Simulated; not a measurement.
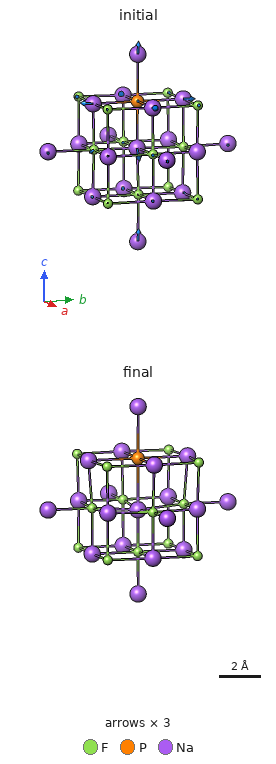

The structure of a defect cell of composition F₃₁PNa₃₂ before (top) and after (bottom) a relaxation, at one scale. The blue arrows give the displacements, magnified 3 times.

The picture is a ball-and-stick view of the atoms within 5.0 Å of the atom that moves most (axes of the cell of the calculation (origin shifted)), seen slightly off an axis.

Method: DFT, PBEsol, PAW, plane waves. Settings: plane-wave cutoff 420 eV; k-point mesh 1 × 1 × 1; mesh shifted by (0.25, 0.25, 0.25); no spin polarisation; atoms relaxed in a fixed cell; force threshold 0.03 eV/Å; at most 80 steps.

### What changed between the two?

The largest moves, 0.24 Å, are those of Na atoms. Largest moves by element: Na 0.24 Å, F 0.11 Å, P 0.04 Å. The cell stays as it was. Among the contacts that change: Na–Na 3.226 → 3.602 Å, Na–Na 3.270 → 3.609 Å, Na–Na 3.287 → 3.604 Å, Na–Na 3.305 → 3.611 Å. Bond angles that change, for instance: Na–F–Na 89.1° → 99.2°, Na–F–Na 90.2° → 99.2°, Na–F–Na 90.7° → 99.2°. After 3 geometry steps the energy has fallen by 1.642 eV per cell of the calculation. The largest force component goes from 2.5 to 0.0066 eV/Å.

Run time: the PBEsol relaxation behind this (64 atoms in its input) needed 28 s on one NVIDIA H100 GPU, with 2 threads of AMD EPYC 7R13. Launch command: `dft run in.yaml --threads 2 --pin off --max-ram 19000MiB --runs-dir r --events-out ev --progress --plain --backend cuda --devices 0, --max-vram 18GiB`. The host was shared with other jobs. The program was a development build.
